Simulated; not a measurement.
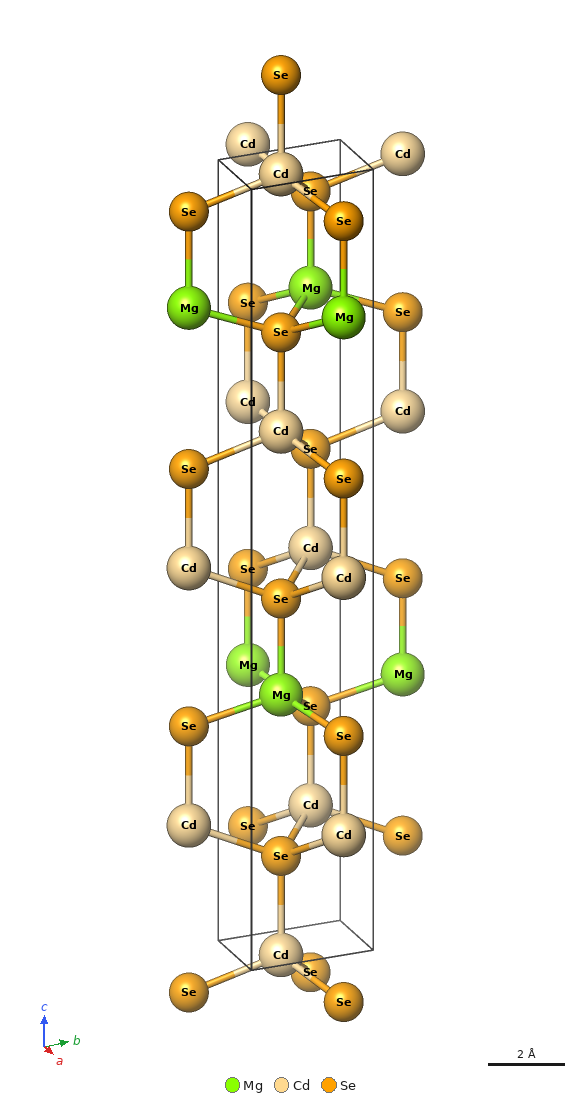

Drawn in the ball-and-stick manner and seen slightly off an axis. One conventional unit cell is framed, with atoms on its boundary repeated. Bonds that leave the box are completed with the atoms at their other ends.

MgCd₂Se₃, space group P6_3mc (No. 186), a = 4.342 Å, b = 4.342 Å, c = 21.169 Å, α = 90.00°, β = 90.00°, γ = 120.00°. The structure was taken from a structure type filled with these elements by a generator (whether the compound takes this form wasn't checked). Earlier steps of the study, as a rule a relaxation of our own, may have changed the cell and positions, so they can lie some per cent off the listed ones. It was run through an electronic-structure code as a DFT input.

This one geometry was computed with an electronic-structure code (DFT, plane waves, PAW) at three levels of theory: r2SCAN, PBE and PBEsol.

### Which level gives the highest pressure at this volume, and what does that say about its equilibrium volume?

Highest: PBE (0.0 GPa), which points to the largest equilibrium volume. Lowest, with the smallest volume: PBEsol (-2.2 GPa). Levels within 0.5 GPa of each other can't be told apart.

### How does the band gap change with the level of theory?

PBEsol: a gap of 0.89 eV, direct; PBE: a gap of 1.01 eV, direct; r2SCAN: a gap of 1.52 eV, direct.

### Collect the results in a table.

| level | cutoff (eV) | k-mesh of the run's cell | gap (eV) | pressure (GPa) |
| --- | --- | --- | --- | --- |
| r2SCAN | 500 | 6×6×2 | 1.52 | -1.3 |
| PBE | 420 | 6×6×2 | 1.01 | 0.0 |
| PBEsol | 420 | 6×6×2 | 0.89 | -2.2 |

Gaps are taken on the k-mesh, the band path or extra points of each run.

Wall times with 12 atoms in the input: PBEsol single point, 34 s; PBE single point, 36 s; r2SCAN single point, 49 s. They ran on 4 threads of AMD EPYC 9R45 (Zen 5). Launch command: `dft run input.yaml --threads 4 --pin off --max-ram 8192MiB --backend cpu --events-out ev --progress --plain --runs-dir out`. Each time covers all that its run computed. The hosts were shared with other jobs. The program was a development build.
